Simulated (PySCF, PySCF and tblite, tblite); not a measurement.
# C₈H₁₃FO: conformers and averaged spectra, part 3 of 4

PySCF and tblite. Atoms count from 0. Earlier steps stand in the parts before.

## Step 10: Boltzmann average: properties at PBE0/6-31G*

The job: settings as JSON, then the geometry in Å.

```
{"job": {"study": "conf", "smiles": "COC1=CCC[C@@H](CF)C1", "search": {"seed": 7674, "n_embed": 150, "ff_keep": 22, "window": 1.0, "nmax": 10, "temps": [250, 298.15, 350, 500, 800], "t_ref": 298.15, "order": 0.002, "w0": 200.0}, "level": {"nmr": {"xc": "PBE0", "basis": "6-31G*"}}, "kind": "conf"}, "charge": 0, "multiplicity": 1}
C      3.395371     0.255558    -0.643963
O      2.101816     0.196426    -1.187582
C      1.041897     0.087218    -0.326327
C      1.108358     0.004679     0.997232
C     -0.107324    -0.120705     1.867698
C     -1.390094     0.222962     1.118046
C     -1.400055    -0.473101    -0.242269
C     -2.735645    -0.288557    -0.957460
F     -3.009378     1.044194    -1.154073
C     -0.254258     0.078763    -1.088955
H      3.512693     1.120812     0.016603
H      4.071317     0.352523    -1.492001
H      3.638106    -0.656136    -0.087937
H      2.053270     0.001203     1.518047
H      0.000479     0.534077     2.736283
H     -0.167449    -1.147283     2.248146
H     -2.257808    -0.082629     1.706586
H     -1.450687     1.301009     0.961005
H     -1.258650    -1.549066    -0.094663
H     -3.564601    -0.690894    -0.365682
H     -2.725061    -0.752495    -1.949458
H     -0.116882    -0.512738    -1.996735
H     -0.490168     1.101165    -1.398284
```

Output:

```text
conformer  sym    E(xTB)   E(DFT)   G(298.15 K)  weight  dipole/D
    1     C1      0.000    0.171    0.085   0.2737    1.998
    2     C1      0.190    0.292    0.195   0.2273    2.289
    3     C1      0.194    0.000    0.000   0.3160    1.907
    4     C1      0.237    0.772    0.958   0.0627    2.325
    5     C1      0.597    0.405    0.572   0.1203    1.921

mean shielding (ppm) by class
class atoms           250 K   298.15 K      350 K      500 K      800 K
  0 C  0            143.906     143.91    143.912    143.918    143.923
  1 O  1            238.107    238.089    238.072    238.037    237.998
  2 C  2             48.351     48.387     48.417     48.474     48.532
  3 C  3            106.811    106.827    106.842    106.875    106.913
  4 C  4            171.075    171.188    171.285    171.476    171.677
  5 C  5            170.226    170.304    170.367    170.485    170.602
  6 C  6            159.602    159.669    159.727    159.843    159.969
  7 C  7            111.759    111.834    111.899    112.033    112.182
  8 F  8            433.193    432.978    432.814    432.541    432.319
  9 C  9            164.905    164.923    164.941    164.984    165.039
 10 H  10,11,12      28.773     28.773     28.773     28.774     28.774
 11 H  13            28.034     28.035     28.035     28.036     28.037
 12 H  14            30.197     30.195     30.194     30.192      30.19
 13 H  15            30.127     30.133     30.138     30.148     30.159
 14 H  16            30.683     30.687      30.69     30.695     30.701
 15 H  17            30.892      30.89     30.887     30.878     30.865
 16 H  18            30.394     30.378     30.365     30.342      30.32
 17 H  19             27.77     27.769     27.767     27.763     27.756
 18 H  20            27.783     27.778     27.774     27.767     27.759
 19 H  21            30.293     30.278     30.266     30.244     30.223
 20 H  22            30.288     30.301     30.311     30.327     30.338
```

Run time: 2.8 min. Hardware: 1 thread of Arm Neoverse V1, shared host. This counts the runs that the step sums up.

The search (ETKDG and KDG, MMFF94s, GFN2-xTB) embedded 150 structures, kept 20 distinct ones after the force field and 6 after xTB; 5 were carried on (window 1.0 kcal/mol at the search's own energies). Energies: PBE0/6-31G* with D3(BJ).

The conformers at 298 K:

```csv
no.,group,mirror pair,ΔE xTB,ΔE DFT,ΔG,weight (%),μ (D),C0–O1–C2–C9 (°),C5–C6–C7–F8 (°),"A, B, C (GHz)"
1,C1,no,0.00,0.17,0.09,27.4,2.00,179,-66,"2.95, 0.69, 0.58"
2,C1,no,0.19,0.29,0.20,22.7,2.29,179,-176,"2.19, 0.79, 0.61"
3,C1,no,0.19,0.00,0.00,31.6,1.91,178,59,"2.45, 0.78, 0.64"
4,C1,no,0.24,0.77,0.96,6.3,2.33,-178,-166,"1.93, 0.92, 0.73"
5,C1,no,0.60,0.41,0.57,12.0,1.92,-177,-59,"2.49, 0.79, 0.72"
```

Energies in kcal/mol. ΔG holds xTB vibrations and rotation, symmetry numbers and mirror pairs.

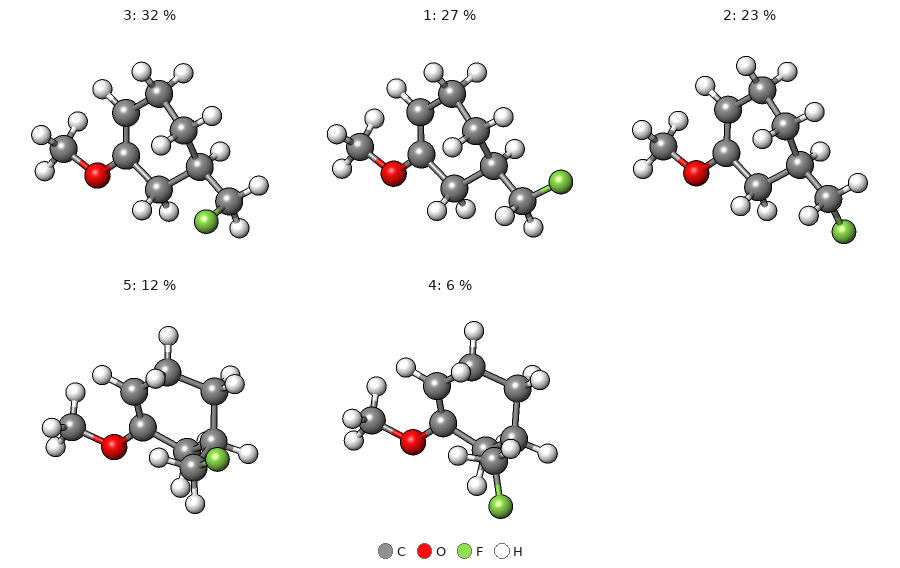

Conformers, most populated first.

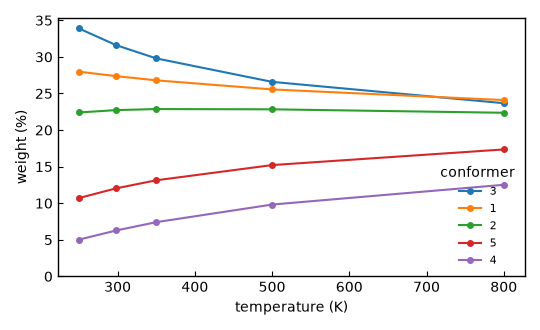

Weights against temperature.

Other ways of weighting, at the same temperature:

```csv
scheme,3,1,2,5,4,mean μ (D)
DFT free energy,32,27,23,12,6,2.05
"DFT energy, symmetry counted",32,24,19,16,9,2.04
DFT energy alone,32,24,19,16,9,2.04
"xTB energy, symmetry counted",21,29,21,10,19,2.10
xTB free energy,21,33,24,8,14,2.09
lowest conformer only,100,0,0,0,0,1.91
equal weights,20,20,20,20,20,2.09
conformers found from three starts alone,39,34,28,0,0,2.04
```

Shifts against references run at the same level (19F CFCl3 192.5, 1H TMS 32.41, 13C TMS 196.4, 17O H2O 326.0 ppm of shielding), by class of atoms, at 298 K:

```csv
atoms,environment,no. 3,no. 1,no. 2,average
C2,alkene carbon bearing oxygen,148.7,147.5,148.4,148.0
C3,β carbon of an enol-ether or enamine type C=C,89.2,90.6,89.3,89.6
C7,sp3 CH2 bonded to F,84.8,85.0,86.2,84.6
C0,methyl carbon bonded to O,52.5,52.5,52.5,52.5
C6,sp3 CH in a ring,37.1,37.2,37.4,36.7
C9,allylic sp3 CH2,31.5,30.1,34.1,31.5
C5,sp3 CH2 in a ring,27.0,27.4,25.0,26.1
C4,allylic sp3 CH2,26.3,25.7,25.9,25.2
H19,hydrogen on an sp3 CH2 bonded to F,4.69,4.73,4.40,4.64
H20,hydrogen on an sp3 CH2 bonded to F,4.69,4.35,4.75,4.63
H13,hydrogen on a β carbon of an enol-ether or enamine type C=C,4.36,4.43,4.35,4.38
"H10, H11, H12",hydrogen on a methyl carbon bonded to O,3.64,3.64,3.65,3.64
H15,hydrogen on an allylic sp3 CH2,2.31,2.31,2.33,2.28
H14,hydrogen on an allylic sp3 CH2,2.21,2.19,2.15,2.22
H21,hydrogen on an allylic sp3 CH2,1.92,1.82,2.59,2.13
H22,hydrogen on an allylic sp3 CH2,2.67,1.71,1.98,2.11
H18,hydrogen on an sp3 CH in a ring,1.59,2.20,2.25,2.03
H16,hydrogen on an sp3 CH2 in a ring,1.61,2.24,1.34,1.72
H17,hydrogen on an sp3 CH2 in a ring,1.88,1.15,1.09,1.52
O1,ether oxygen,87.9,87.5,87.8,87.9
F8,fluorine on an sp3 carbon,-248.5,-236.7,-235.0,-240.4
```

Effective distances for nuclear Overhauser effects, ⟨r⁻⁶⟩^(−1/6) over all pairs of two classes (Å): H14···H15 1.76; H21···H22 1.76; H16···H17 1.77; H19···H20 1.79; H14···H17 2.41; H15···H16 2.41; H18···H21 2.44; H13···H14 2.47.

## Step 11: Shieldings, conformer 1: B3LYP/6-31G*

The job: settings as JSON, then the geometry in Å.

```
{"job": {"xc": "B3LYP", "basis": "6-31G*", "kind": "nmr", "pop": false}, "charge": 0, "multiplicity": 1}
C      3.352983     0.290413    -0.863851
O      2.022873     0.347405    -1.312446
C      1.023106     0.125011    -0.401702
C      1.179580    -0.160266     0.885529
C      0.024913    -0.389571     1.815668
C     -1.288601     0.112672     1.226512
C     -1.424929    -0.372829    -0.215519
C     -2.793535    -0.028865    -0.793650
F     -3.783812    -0.718079    -0.134575
C     -0.323342     0.259269    -1.062020
H      3.545204     1.037907    -0.087120
H      3.970652     0.504757    -1.734516
H      3.602227    -0.702921    -0.476322
H      2.158773    -0.264270     1.326279
H      0.221845     0.111137     2.767015
H     -0.053840    -1.461431     2.029466
H     -2.128763    -0.246799     1.822563
H     -1.303116     1.204780     1.238343
H     -1.313985    -1.461985    -0.229682
H     -2.866176    -0.312487    -1.848832
H     -3.022735     1.035642    -0.676601
H     -0.268845    -0.204561    -2.048960
H     -0.535230     1.322057    -1.215501
```

Output:

```text
coarse grid: 18920 points
cycle   1  E = -487.6514525033  dE =  1.313e+00  |g| = 7.773e-01  |ddm| = 4.372e+00
cycle   2  E = -487.5645847309  dE =  8.687e-02  |g| = 1.061e+00  |ddm| = 1.741e+00
cycle   3  E = -487.7730685291  dE = -2.085e-01  |g| = 1.107e-01  |ddm| = 1.027e+00
cycle   4  E = -487.7751427121  dE = -2.074e-03  |g| = 5.029e-02  |ddm| = 1.375e-01
cycle   5  E = -487.7756662050  dE = -5.235e-04  |g| = 1.668e-02  |ddm| = 6.262e-02
cycle   6  E = -487.7757260434  dE = -5.984e-05  |g| = 5.869e-03  |ddm| = 2.179e-02
cycle   7  E = -487.7757343439  dE = -8.300e-06  |g| = 1.252e-03  |ddm| = 7.041e-03
final grid: 182312 points
cycle   8  E = -487.7073790702  dE = -4.614e-05  |g| = 9.605e-03  |ddm| = 3.529e-02
cycle   9  E = -487.7073632801  dE =  1.579e-05  |g| = 1.313e-02  |ddm| = 2.202e-02
cycle  10  E = -487.7074008143  dE = -3.753e-05  |g| = 1.333e-03  |ddm| = 1.298e-02
cycle  11  E = -487.7074011552  dE = -3.409e-07  |g| = 2.915e-04  |ddm| = 1.479e-03
cycle  12  E = -487.7074011689  dE = -1.366e-08  |g| = 1.376e-04  |ddm| = 3.697e-04
cycle  13  E = -487.7074011726  dE = -3.739e-09  |g| = 4.011e-05  |ddm| = 1.529e-04
cycle  14  E = -487.7074011729  dE = -3.397e-10  |g| = 1.195e-05  |ddm| = 4.821e-05
converged SCF energy = -487.7074011729

GIAO shielding tensors (ppm)
atom      isotropic    diamagn.    paramagn.     s11        s22        s33       span
  0 C      139.811     242.517    -102.706    111.972    124.599    182.863     70.890
  1 O      233.718     392.146    -158.428    137.555    269.912    293.685    156.130
  2 C       45.468     248.519    -203.051    -40.072     66.074    110.401    150.473
  3 C      102.326     256.834    -154.508     34.986     99.903    172.089    137.103
  4 C      165.583     246.076     -80.493    159.706    165.537    171.505     11.799
  5 C      163.394     245.992     -82.598    151.398    167.849    170.934     19.536
  6 C      153.330     242.130     -88.800    144.414    153.575    162.001     17.587
  7 C      106.846     244.539    -137.694     71.848     95.055    153.634     81.786
  8 F      424.372     468.141     -43.769    385.934    430.899    456.282     70.347
  9 C      161.169     251.441     -90.272    150.017    159.922    173.568     23.551
 10 H       29.012      28.397       0.616     25.812     26.762     34.462      8.650
 11 H       28.647      28.018       0.629     24.670     27.065     34.207      9.537
 12 H       28.956      28.410       0.545     25.728     26.731     34.407      8.680
 13 H       28.175      32.099      -3.924     24.459     28.905     31.160      6.701
 14 H       30.319      29.833       0.486     25.492     29.074     36.391     10.898
 15 H       30.167      30.653      -0.486     26.021     28.643     35.838      9.817
 16 H       30.267      30.430      -0.164     25.221     30.517     35.063      9.842
 17 H       31.338      32.351      -1.013     27.724     29.967     36.322      8.598
 18 H       30.323      31.899      -1.576     27.837     28.789     34.342      6.505
 19 H       27.775      28.928      -1.153     22.759     29.930     30.637      7.877
 20 H       28.146      29.572      -1.425     23.996     29.694     30.749      6.753
 21 H       30.688      32.042      -1.354     25.838     30.832     35.394      9.556
 22 H       30.761      32.658      -1.897     26.978     30.532     34.773      7.796
```

Wall time 31 s (1 thread of Arm Neoverse V1, shared host); peak memory 0.86 GiB.

This run: HOMO -5.78 eV, LUMO 1.31 eV; dipole 1.98 D.

## Step 12: Shieldings, conformer 2: B3LYP/6-31G*

The job: settings as JSON, then the geometry in Å.

```
{"job": {"xc": "B3LYP", "basis": "6-31G*", "kind": "nmr", "pop": false}, "charge": 0, "multiplicity": 1}
C      3.459536    -0.131408     0.140349
O      2.322062     0.689589     0.209920
C      1.091653     0.089887     0.225463
C      0.852262    -1.215288     0.168465
C     -0.532814    -1.792069     0.193653
C     -1.568169    -0.775637     0.665643
C     -1.354794     0.549029    -0.062941
C     -2.475462     1.532626     0.255433
F     -2.333756     2.685457    -0.479634
C      0.003593     1.122352     0.336783
H      3.514936    -0.810873     0.997402
H      4.315250     0.541653     0.154722
H      3.473267    -0.717687    -0.784358
H      1.650833    -1.934716     0.076596
H     -0.548349    -2.667886     0.847584
H     -0.792451    -2.140580    -0.812425
H     -2.574492    -1.157122     0.481228
H     -1.459354    -0.613283     1.739863
H     -1.359505     0.367212    -1.142681
H     -2.463368     1.829348     1.309694
H     -3.456057     1.118132    -0.002256
H      0.263763     1.974680    -0.293168
H     -0.033335     1.483572     1.369420
```

Output:

```text
coarse grid: 18920 points
cycle   1  E = -487.6502365059  dE =  1.315e+00  |g| = 7.777e-01  |ddm| = 4.373e+00
cycle   2  E = -487.5616021268  dE =  8.863e-02  |g| = 1.067e+00  |ddm| = 1.758e+00
cycle   3  E = -487.7716140716  dE = -2.100e-01  |g| = 1.185e-01  |ddm| = 1.047e+00
cycle   4  E = -487.7739299693  dE = -2.316e-03  |g| = 5.587e-02  |ddm| = 1.491e-01
cycle   5  E = -487.7745845432  dE = -6.546e-04  |g| = 1.791e-02  |ddm| = 6.845e-02
cycle   6  E = -487.7746573042  dE = -7.276e-05  |g| = 5.554e-03  |ddm| = 2.269e-02
cycle   7  E = -487.7746647457  dE = -7.441e-06  |g| = 1.191e-03  |ddm| = 6.855e-03
final grid: 182312 points
cycle   8  E = -487.7071737065  dE = -4.690e-05  |g| = 9.789e-03  |ddm| = 3.561e-02
cycle   9  E = -487.7071566754  dE =  1.703e-05  |g| = 1.356e-02  |ddm| = 2.185e-02
cycle  10  E = -487.7071958929  dE = -3.922e-05  |g| = 1.441e-03  |ddm| = 1.306e-02
cycle  11  E = -487.7071962988  dE = -4.059e-07  |g| = 3.547e-04  |ddm| = 1.678e-03
cycle  12  E = -487.7071963208  dE = -2.197e-08  |g| = 1.611e-04  |ddm| = 4.660e-04
cycle  13  E = -487.7071963263  dE = -5.575e-09  |g| = 3.617e-05  |ddm| = 1.726e-04
cycle  14  E = -487.7071963266  dE = -2.806e-10  |g| = 1.125e-05  |ddm| = 4.231e-05
converged SCF energy = -487.7071963266

GIAO shielding tensors (ppm)
atom      isotropic    diamagn.    paramagn.     s11        s22        s33       span
  0 C      139.789     242.604    -102.815    112.095    124.457    182.813     70.718
  1 O      233.443     392.036    -158.593    136.301    268.593    295.436    159.135
  2 C       44.555     248.720    -204.166    -41.484     63.956    111.192    152.677
  3 C      103.590     256.807    -153.216     36.491    102.142    172.137    135.646
  4 C      165.443     245.835     -80.392    159.782    165.346    171.202     11.420
  5 C      165.848     246.257     -80.409    160.501    165.917    171.127     10.626
  6 C      153.106     242.813     -89.707    139.646    155.888    163.785     24.139
  7 C      105.557     242.032    -136.475     71.151     95.161    150.358     79.207
  8 F      422.730     471.631     -48.901    386.245    426.896    455.050     68.805
  9 C      157.180     250.343     -93.163    143.933    156.129    171.478     27.544
 10 H       29.004      28.241       0.763     25.833     26.739     34.439      8.606
 11 H       28.618      28.037       0.581     24.631     27.046     34.179      9.548
 12 H       28.957      28.653       0.304     25.702     26.754     34.415      8.713
 13 H       28.249      32.162      -3.913     24.479     29.036     31.232      6.753
 14 H       30.354      29.624       0.730     25.628     29.041     36.394     10.766
 15 H       30.145      30.907      -0.762     25.981     28.550     35.903      9.922
 16 H       31.152      30.672       0.480     26.400     30.436     36.619     10.220
 17 H       31.385      31.928      -0.542     27.681     30.248     36.226      8.545
 18 H       30.264      32.258      -1.994     27.733     28.899     34.160      6.426
 19 H       28.089      29.092      -1.003     23.962     29.763     30.542      6.580
 20 H       27.767      28.379      -0.613     22.949     29.775     30.576      7.627
 21 H       29.923      31.781      -1.858     24.754     31.115     33.900      9.147
 22 H       30.511      32.387      -1.876     26.942     29.953     34.638      7.696
```

Run time: 31 s. Hardware: 1 thread of Arm Neoverse V1, shared host; peak memory 0.81 GiB.

This run: HOMO -5.75 eV, LUMO 1.30 eV; dipole 2.25 D.

## Step 13: Shieldings, conformer 3: B3LYP/6-31G*

The job: settings as JSON, then the geometry in Å.

```
{"job": {"xc": "B3LYP", "basis": "6-31G*", "kind": "nmr", "pop": false}, "charge": 0, "multiplicity": 1}
C      3.395371     0.255558    -0.643963
O      2.101816     0.196426    -1.187582
C      1.041897     0.087218    -0.326327
C      1.108358     0.004679     0.997232
C     -0.107324    -0.120705     1.867698
C     -1.390094     0.222962     1.118046
C     -1.400055    -0.473101    -0.242269
C     -2.735645    -0.288557    -0.957460
F     -3.009378     1.044194    -1.154073
C     -0.254258     0.078763    -1.088955
H      3.512693     1.120812     0.016603
H      4.071317     0.352523    -1.492001
H      3.638106    -0.656136    -0.087937
H      2.053270     0.001203     1.518047
H      0.000479     0.534077     2.736283
H     -0.167449    -1.147283     2.248146
H     -2.257808    -0.082629     1.706586
H     -1.450687     1.301009     0.961005
H     -1.258650    -1.549066    -0.094663
H     -3.564601    -0.690894    -0.365682
H     -2.725061    -0.752495    -1.949458
H     -0.116882    -0.512738    -1.996735
H     -0.490168     1.101165    -1.398284
```

Output:

```text
coarse grid: 18920 points
cycle   1  E = -487.6502243798  dE =  1.316e+00  |g| = 7.784e-01  |ddm| = 4.371e+00
cycle   2  E = -487.5576613650  dE =  9.256e-02  |g| = 1.075e+00  |ddm| = 1.751e+00
cycle   3  E = -487.7726514892  dE = -2.150e-01  |g| = 1.130e-01  |ddm| = 1.043e+00
cycle   4  E = -487.7746942161  dE = -2.043e-03  |g| = 5.541e-02  |ddm| = 1.431e-01
cycle   5  E = -487.7753441239  dE = -6.499e-04  |g| = 1.748e-02  |ddm| = 6.778e-02
cycle   6  E = -487.7754115336  dE = -6.741e-05  |g| = 5.830e-03  |ddm| = 2.252e-02
cycle   7  E = -487.7754196483  dE = -8.115e-06  |g| = 1.110e-03  |ddm| = 6.955e-03
final grid: 182312 points
cycle   8  E = -487.7076484065  dE = -4.484e-05  |g| = 9.156e-03  |ddm| = 3.552e-02
cycle   9  E = -487.7076339028  dE =  1.450e-05  |g| = 1.258e-02  |ddm| = 2.057e-02
cycle  10  E = -487.7076680243  dE = -3.412e-05  |g| = 1.365e-03  |ddm| = 1.198e-02
cycle  11  E = -487.7076683862  dE = -3.618e-07  |g| = 3.550e-04  |ddm| = 1.596e-03
cycle  12  E = -487.7076684086  dE = -2.249e-08  |g| = 1.503e-04  |ddm| = 4.485e-04
cycle  13  E = -487.7076684135  dE = -4.816e-09  |g| = 3.611e-05  |ddm| = 1.614e-04
cycle  14  E = -487.7076684137  dE = -2.824e-10  |g| = 1.048e-05  |ddm| = 4.253e-05
converged SCF energy = -487.7076684137

GIAO shielding tensors (ppm)
atom      isotropic    diamagn.    paramagn.     s11        s22        s33       span
  0 C      139.779     242.532    -102.754    112.025    124.403    182.908     70.883
  1 O      233.327     392.200    -158.873    137.064    269.116    293.800    156.737
  2 C       44.236     248.681    -204.445    -40.787     63.812    109.684    150.471
  3 C      103.705     256.828    -153.123     36.154    102.016    172.945    136.792
  4 C      164.970     245.992     -81.023    159.698    163.857    171.354     11.656
  5 C      163.854     245.676     -81.822    156.075    164.849    170.638     14.563
  6 C      153.568     243.674     -90.106    142.624    153.483    164.597     21.972
  7 C      107.012     239.949    -132.937     78.765     98.610    143.659     64.894
  8 F      436.237     474.257     -38.021    402.644    447.622    458.443     55.799
  9 C      159.857     250.918     -91.062    143.382    163.626    172.562     29.180
 10 H       29.000      28.421       0.579     25.812     26.740     34.448      8.637
 11 H       28.635      28.058       0.577     24.630     27.070     34.204      9.574
 12 H       28.962      28.450       0.512     25.719     26.766     34.401      8.682
 13 H       28.241      32.120      -3.879     24.461     28.999     31.263      6.802
 14 H       30.288      29.830       0.458     25.483     29.050     36.330     10.847
 15 H       30.166      30.694      -0.528     25.909     28.705     35.884      9.975
 16 H       30.900      30.826       0.074     25.967     30.202     36.531     10.564
 17 H       30.603      31.913      -1.310     26.418     30.518     34.873      8.455
 18 H       30.903      32.084      -1.181     28.582     28.964     35.164      6.582
 19 H       27.816      27.956      -0.141     23.661     28.007     31.779      8.118
 20 H       27.810      28.217      -0.407     23.787     27.843     31.800      8.013
 21 H       30.604      32.159      -1.555     25.798     30.555     35.458      9.660
 22 H       29.809      32.329      -2.520     25.545     30.514     33.368      7.823
```

It took 31 s on 1 thread of Arm Neoverse V1, shared host; peak memory 0.86 GiB.

This run: HOMO -5.71 eV, LUMO 1.40 eV; dipole 1.88 D.

(Part 3 of 4 ends here.)
